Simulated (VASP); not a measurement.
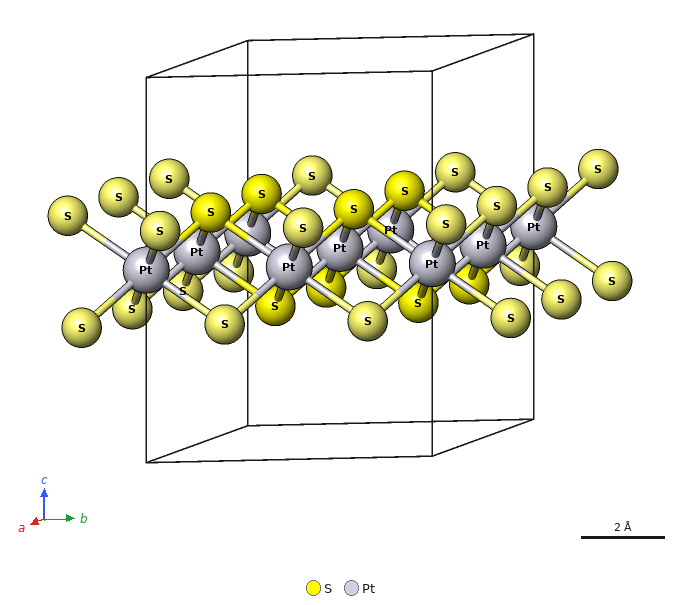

**Figure 1.** The structure (ball-and-stick view of the 2 × 2 repeat of the cell, with the vacuum cut short, seen slightly off an axis; neighbours outside the cell are drawn fainter).

PtS$_{2}$: workfunction calculation

The run: workfunction calculation of PtS$_{2}$ (3 atoms in the cell). Method and program: Kohn-Sham DFT of a periodic cell, PBE, VASP PAW PBE potentials, recommended (VASP 6.6.1).

The run did not end well.

**OSZICAR**
```
N       E                     dE             d eps       ncg     rms          rms(c)
DAV:   1     0.171764643305E+03    0.17176E+03   -0.80973E+03   570   0.111E+03
DAV:   2     0.530604347622E+00   -0.17123E+03   -0.16472E+03   872   0.205E+02
DAV:   3    -0.164380843999E+02   -0.16969E+02   -0.16872E+02   717   0.761E+01
DAV:   4    -0.168181902469E+02   -0.38011E+00   -0.37956E+00   769   0.127E+01
DAV:   5    -0.168262172818E+02   -0.80270E-02   -0.80245E-02   768   0.187E+00    0.178E+01
DAV:   6    -0.156909572271E+02    0.11353E+01   -0.79439E+00   703   0.288E+01    0.115E+01
DAV:   7    -0.155071354136E+02    0.18382E+00   -0.20209E+00   675   0.157E+01    0.465E+00
DAV:   8    -0.154558079155E+02    0.51327E-01   -0.13801E-01   752   0.392E+00    0.104E+00
DAV:   9    -0.154497074534E+02    0.61005E-02   -0.33616E-02   731   0.182E+00    0.262E-01
DAV:  10    -0.154499808105E+02   -0.27336E-03   -0.24444E-03   780   0.392E-01    0.276E-01
DAV:  11    -0.154501075643E+02   -0.12675E-03   -0.49291E-04   745   0.215E-01    0.239E-01
DAV:  12    -0.154526741308E+02   -0.25666E-02   -0.82539E-03   745   0.483E-01    0.117E+00
DAV:  13    -0.154504343265E+02    0.22398E-02   -0.43449E-03   717   0.369E-01    0.418E-01
DAV:  14    -0.154503128220E+02    0.12150E-03   -0.16051E-04   780   0.781E-02    0.304E-01
DAV:  15    -0.154502041950E+02    0.10863E-03   -0.15944E-04   759   0.688E-02    0.146E-01
DAV:  16    -0.154501819022E+02    0.22293E-04   -0.64902E-05   752   0.431E-02    0.461E-02
DAV:  17    -0.154501816475E+02    0.25465E-06   -0.10004E-05   787   0.177E-02    0.713E-03
DAV:  18    -0.154501825029E+02   -0.85544E-06   -0.25020E-07   558   0.338E-03
   1 F= -.15450183E+02 E0= -.15450183E+02  d E =-.220079E-21
```

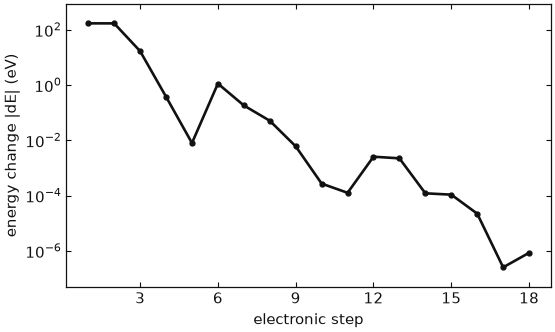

**Figure 2.** Convergence of the self-consistent field: energy change |dE| against the electronic step. It takes 18 electronic steps. The density is held fixed in the first few steps, and dE rises again when its update begins.

**Parts of OUTCAR**
```
PREC = Accurate
   ENCUT = 520
   EDIFF = 1E-6
   ISMEAR = 0
   LREAL = False
   LASPH = True
   NELM = 60
   ISIF = 2
   GGA = PE

 ion  position               nearest neighbor table
   1  0.333  0.667  0.433-   3 2.39   3 2.39   3 2.39
   2  0.667  0.333  0.567-   3 2.39   3 2.39   3 2.39
   3  0.000  0.000  0.500-   1 2.39   2 2.39   2 2.39   1 2.39   2 2.39   1 2.39

  LATTYP: Found a hexagonal cell.
 ALAT       =     3.5358252863
 C/A-ratio  =     5.2208461972

  Lattice vectors:

 A1 = (   3.5358252863,   0.0000000000,   0.0000000000)
 A2 = (  -1.7679126431,   3.0621145237,   0.0000000000)
 A3 = (   0.0000000000,   0.0000000000,  18.4600000000)

Analysis of symmetry for initial positions (statically):
=====================================================================
 Subroutine PRICEL returns:
 Original cell was already a primitive cell.

 Routine SETGRP: Setting up the symmetry group for a
 hexagonal supercell.

 Subroutine GETGRP returns: Found 12 space group operations
 (whereof 12 operations were pure point group operations)
 out of a pool of 24 trial point group operations.

The static configuration has the point symmetry D_3d.

Analysis of symmetry for dynamics (positions and initial velocities):
=====================================================================
 Subroutine PRICEL returns:
 Original cell was already a primitive cell.

 Routine SETGRP: Setting up the symmetry group for a
 hexagonal supercell.

 Subroutine GETGRP returns: Found 12 space group operations
 (whereof 12 operations were pure point group operations)
 out of a pool of 24 trial point group operations.

The dynamic configuration has the point symmetry D_3d.

 Subroutine INISYM returns: Found 12 space group operations
 (whereof 12 operations are pure point group operations),
 and found     1 'primitive' translations

----------------------------------------------------------------------------------------

                                     Primitive cell

  volume of cell :     199.8683

  direct lattice vectors                    reciprocal lattice vectors
     3.535825286  0.000000000  0.000000000     0.282819404  0.163285859  0.000000000
    -1.767912643  3.062114524  0.000000000     0.000000000  0.326571718  0.000000000
     0.000000000  0.000000000 18.460000000     0.000000000  0.000000000  0.054171181

  length of vectors
     3.535825286  3.535825288 18.460000000     0.326571718  0.326571718  0.054171181

  position of ions in fractional coordinates (direct lattice)
     0.333333000  0.666667000  0.432837987
     0.666667000  0.333333000  0.567162013
     0.000000000  0.000000000  0.500000000

  ion indices of the primitive-cell ions
   primitive index   ion index
                 1           1
                 2           2
                 3           3

----------------------------------------------------------------------------------------

 KPOINTS: Automatic mesh

Automatic generation of k-mesh.
 Grid dimensions read from file:
 generate k-points for:   12   12    1

 Generating k-lattice:

  Cartesian coordinates                     Fractional coordinates (reciprocal lattice)
     0.023568284  0.013607155  0.000000000     0.083333333  0.000000000  0.000000000
     0.000000000  0.027214310  0.000000000     0.000000000  0.083333333  0.000000000
     0.000000000  0.000000000  0.054171181     0.000000000  0.000000000  1.000000000

  Length of vectors
     0.027214310  0.027214310  0.054171181

  Shift w.r.t. Gamma in fractional coordinates (k-lattice)
     0.000000000  0.000000000  0.000000000

 Subroutine IBZKPT returns following result:
 ===========================================

 Found     19 irreducible k-points:

 Following reciprocal coordinates:
            Coordinates               Weight
  0.000000  0.000000  0.000000      1.000000
  0.083333  0.000000  0.000000      6.000000
  0.166667  0.000000  0.000000      6.000000
  0.250000  0.000000  0.000000      6.000000
  0.333333  0.000000  0.000000      6.000000
  0.416667  0.000000  0.000000      6.000000
  0.500000  0.000000  0.000000      3.000000
  0.083333  0.083333  0.000000      6.000000
  0.166667  0.083333  0.000000     12.000000
  0.250000  0.083333  0.000000     12.000000
  0.333333  0.083333  0.000000     12.000000
  0.416667  0.083333  0.000000     12.000000
  0.166667  0.166667  0.000000      6.000000
  0.250000  0.166667  0.000000     12.000000
  0.333333  0.166667  0.000000     12.000000
  0.416667  0.166667  0.000000      6.000000
  0.250000  0.250000  0.000000      6.000000
  0.333333  0.250000  0.000000     12.000000
  0.333333  0.333333  0.000000      2.000000
   k-points           NKPTS =     19   k-points in BZ     NKDIM =     19   number of bands    NBANDS=     15
   number of dos      NEDOS =    301   number of ions     NIONS =      3
   total plane-waves  NPLWV = 109760
   dimension x,y,z NGX =    28 NGY =   28 NGZ =  140
   dimension x,y,z NGXF=    56 NGYF=   56 NGZF=  280
   ions per type =               2   1
   NGX,Y,Z   is equivalent  to a cutoff of  13.16, 13.16, 12.61 a.u.
   NGXF,Y,Z  is equivalent  to a cutoff of  26.33, 26.33, 25.22 a.u.
 SYSTEM =  unknown system
   PREC   = accura    normal or accurate (medium, high low for compatibility)
   ISTART =      0    job   : 0-new  1-cont  2-samecut
   ICHARG =      2    charge: 1-file 2-atom 10-const
   ISPIN  =      1    spin polarized calculation?
   LNONCOLLINEAR =      F non collinear calculations
   LSORBIT =      F    spin-orbit coupling
   LASPH  =      T    aspherical Exc in radial PAW
   ENCUT  =  520.0 eV  38.22 Ry    6.18 a.u.   6.57  6.57 34.32*2*pi/ulx,y,z
   NELM   =     60;   NELMIN=  2; NELMDL= -5     # of ELM steps
   EDIFF  = 0.1E-05   stopping-criterion for ELM
   LREAL  =      F    real-space projection
   EDIFFG = 0.1E-04   stopping-criterion for IOM
   NSW    =      0    number of steps for IOM
   IBRION =     -1    ionic relax: 0-MD 1-quasi-New 2-CG
   NFREE  =      0    steps in history (QN), initial steepest desc. (CG)
   ISIF   =      2    stress and relaxation
   ISYM   =      2    0-nonsym 1-usesym 2-fastsym
   POTIM  = 0.5000    time-step for ionic-motion
   TEBEG  =    0.0;   TEEND  =   0.0 temperature during run
   PSTRESS=    0.0 pullay stress
   NELECT =      22.0000    total number of electrons
   NUPDOWN=      -1.0000    fix difference up-down
   EMIN   =  10.00;   EMAX   =-10.00  energy-range for DOS
   EFERMI =   0.00;   METHOD = LEGACY
   ISMEAR =     0;   SIGMA  =   0.03  broadening in eV -4-tet -1-fermi 0-gaus
   EFERMI_NEDOS =   21; number of points for ismear=-14 and -15
   IALGO  =     38    algorithm
   IMIX   =      4    mixing-type and parameters
     AMIX     =   0.40;   BMIX     =  1.00
     AMIX_MAG =   1.60;   BMIX_MAG =  1.00
  volume/ion in A,a.u.               =      66.62       449.59
  Fermi-wavevector in a.u.,A,eV,Ry     =   0.784575  1.482632  8.375172  0.615558
  Thomas-Fermi vector in A             =   1.888735
   LORBIT       =      0    0 simple, 1 ext, 2 COOP (PROOUT), +10 PAW based schemes
   GGA     = PE    functional components
   LHFCALC =     F    Hartree Fock is set to
   AEXX    =    0.0000 exact exchange contribution
   IVDW    =     0    specifies the selected vdW correction
   LEPSILON=     F    determine dielectric tensor
   LRPA    =     F    only Hartree local field effects (RPA)
 non-spin polarized calculation
 Gauss-broadening in eV      SIGMA  =   0.03
  energy-cutoff  :      520.00
  volume of cell :      199.87
 maximum number of plane-waves:      5481
 NGX is ok and might be reduce to    28
   NGX = 13   NGY = 13   NGZ = 69

 number of electron      22.0000001 magnetization

 dipolmoment           0.000000      0.000000     -0.000000 electrons x Angstroem

 Free energy of the ion-electron system (eV)
  ---------------------------------------------------
  ext. energy  EPLUGINS =         0.00000000
  ---------------------------------------------------
  free energy    TOTEN  =       -15.45018250 eV

  energy without entropy =      -15.45018250  energy(sigma->0) =      -15.45018250

 E-fermi :  -2.7959     XC(G=0):  -3.5938     alpha+bet : -3.3016

 val. band max:       -2.9933389079   @ k =   0.1667   0.1667   0.0000
 cond. band min:      -1.1582064779   @ k =   0.2500   0.0000   0.0000
 fundamental gap:      1.8351324300
 Fermi energy:        -2.7958768180

 k-point     1 :       0.0000    0.0000    0.0000
  band No.  band energies     occupation
      1     -17.0530      2.00000
      2     -14.8296      2.00000
      3      -8.5541      2.00000
      4      -8.5541      2.00000
      5      -8.2778      2.00000
      6      -5.8784      2.00000
      7      -5.8784      2.00000
      8      -3.8144      2.00000
      9      -3.6951      2.00000
     10      -3.2177      2.00000
     11      -3.2177      2.00000
     12       0.2811      0.00000
     13       0.2811      0.00000
     14       2.4371      0.00000
     15       2.8259      0.00000

 k-point     2 :       0.0833    0.0000    0.0000
  band No.  band energies     occupation
      1     -16.9647      2.00000
      2     -14.8485      2.00000
      3      -8.5491      2.00000
      4      -8.4993      2.00000
      5      -8.1963      2.00000
      6      -6.0126      2.00000
      7      -5.9506      2.00000
      8      -4.1932      2.00000
      9      -3.5599      2.00000
     10      -3.1733      2.00000
     11      -3.0588      2.00000
     12      -0.1503      0.00000
     13       0.1622      0.00000
     14       2.6335      0.00000
     15       2.9996      0.00000

 k-point     3 :       0.1667    0.0000    0.0000
  band No.  band energies     occupation
      1     -16.7109      2.00000
      2     -14.9003      2.00000
      3      -8.5151      2.00000
      4      -8.3533      2.00000
      5      -7.9643      2.00000
      6      -6.4571      2.00000
      7      -6.0947      2.00000
      8      -4.7198      2.00000
      9      -3.2905      2.00000
     10      -3.1490      2.00000
     11      -3.0002      2.00000
     12      -0.9001      0.00000
     13      -0.0600      0.00000
     14       3.0966      0.00000
     15       3.3493      0.00000

 k-point     4 :       0.2500    0.0000    0.0000
  band No.  band energies     occupation
      1     -16.3277      2.00000
      2     -14.9705      2.00000
      3      -8.4483      2.00000
      4      -8.1753      2.00000
      5      -7.6851      2.00000
      6      -7.0683      2.00000
      7      -6.1612      2.00000
      8      -5.0178      2.00000
      9      -3.4285      2.00000
     10      -3.3399      2.00000
     11      -3.1427      2.00000
     12      -1.1582      0.00000
     13      -0.1621      0.00000
     14       3.2838      0.00000
     15       3.7460      0.00000

 k-point     5 :       0.3333    0.0000    0.0000
  band No.  band energies     occupation
      1     -15.8912      2.00000
      2     -15.0334      2.00000
      3      -8.6363      2.00000
      4      -8.0484      2.00000
      5      -7.7113      2.00000
      6      -6.9909      2.00000
      7      -6.0155      2.00000
      8      -5.1100      2.00000
      9      -4.1718      2.00000
     10      -3.7938      2.00000
     11      -3.4277      2.00000
     12      -0.7639      0.00000
     13      -0.1004      0.00000
     14       2.7797      0.00000
     15       4.3807      0.00000

 [... the levels of 13 k-points are left out ...]

 k-point    19 :       0.3333    0.3333    0.0000
  band No.  band energies     occupation
      1     -15.1106      2.00000
      2     -15.1106      2.00000
      3      -8.3708      2.00000
      4      -8.1813      2.00000
      5      -8.1813      2.00000
      6      -6.4585      2.00000
      7      -6.4585      2.00000
      8      -5.4546      2.00000
      9      -5.2877      2.00000
     10      -3.6832      2.00000
     11      -3.6832      2.00000
     12      -0.7940      0.00000
     13      -0.7940      0.00000
     14       3.9354      0.00000
     15       6.0245      0.00000

------------------------ aborting loop because EDIFF is reached ----------------------------------------

  FORCE on cell =-STRESS in cart. coord.  units (eV):
  Direction    XX          YY          ZZ          XY          YZ          ZX
  --------------------------------------------------------------------------------------
  -------------------------------------------------------------------------------------
  Total        0.9447113      0.9447113      0.2197595      0.0000000      0.0000000     -0.0000000
  in kB        7.5729622      7.5729622      1.7616285      0.0000000      0.0000000     -0.0000000
  external PRESSURE =       5.6358510 kB  Pullay stress =       0.0000000 kB

 VOLUME and BASIS-vectors are now :
 -----------------------------------------------------------------------------
  energy-cutoff  :      520.00
  volume of cell :      199.87
      direct lattice vectors                 reciprocal lattice vectors
     3.535825286  0.000000000  0.000000000     0.282819404  0.163285859  0.000000000
    -1.767912643  3.062114524  0.000000000     0.000000000  0.326571718  0.000000000
     0.000000000  0.000000000 18.460000000     0.000000000  0.000000000  0.054171181

 POSITION                                       TOTAL-FORCE (eV/Angst)
 -----------------------------------------------------------------------------------
     -0.00000      2.04141      7.99019        -0.000000     -0.000000     -0.098145
      1.76791      1.02070     10.46981        -0.000000      0.000000      0.098145
      0.00000      0.00000      9.23000         0.000000      0.000000     -0.000000
 -----------------------------------------------------------------------------------
    total drift:                               -0.000000      0.000000      0.000000

  FREE ENERGIE OF THE ION-ELECTRON SYSTEM (eV)
  ---------------------------------------------------
  free  energy   TOTEN  =       -15.4501825029 eV

  energy  without entropy=      -15.4501825029  energy(sigma->0) =      -15.45018250

 vacuum level on the upper side and lower side of the slab         3.348         3.348
```

This output came from the following input.

**INCAR**
```
  PREC = Accurate
  ENCUT = 520
  EDIFF = 1E-6
  ISMEAR = 0
  SIGMA = 0.03
  LREAL = False
  LASPH = True
  NELM = 60
  ALGO = Normal
  ISIF = 2
  LWAVE = False
  LCHARG = True
  LDIPOL = True
  IDIPOL = 3
  DIPOL = 0.5 0.5 0.500
  GGA = PE
  LELF = True
  LVHAR = True
  LVACPOTAV = True
  KPAR = 4
```

**KPOINTS**
```
Automatic mesh
0
Gamma
  12 12 1
```

**POSCAR**
```
PtS2                                    
1.0
    3.5358252863     -0.0000000000      0.0000000000
   -1.7679126431      3.0621145237      0.0000000000
    0.0000000000      0.0000000000     18.4600000000
  S               Pt            
     2     1
Direct
     0.3333330000000032    0.6666669999999968    0.4328379872001674
     0.6666669999999968    0.3333330000000032    0.5671620127998325
     0.0000000000000000    0.0000000000000000    0.5000000000000000
```

Run as:
```bash
cat potpaw_PBE.64/S/POTCAR potpaw_PBE.64/Pt/POTCAR > POTCAR
mpirun -np 4 vasp_std > vasp.out
```

**Outcome**

```tsv
quantity	value
outcome	ended with an error
hardware	4 threads of Intel Xeon (Granite Rapids), 64 GiB of memory available, shared host
wall time	24 s (CPU time 76 s)
```

**Diagnosis**

The run ended with an error. Further notes kept with the run: ELF: KPAR>1 not implemented, sorry. ---->  I REFUSE TO CONTINUE WITH THIS SICK JOB ... BYE!!! <----.
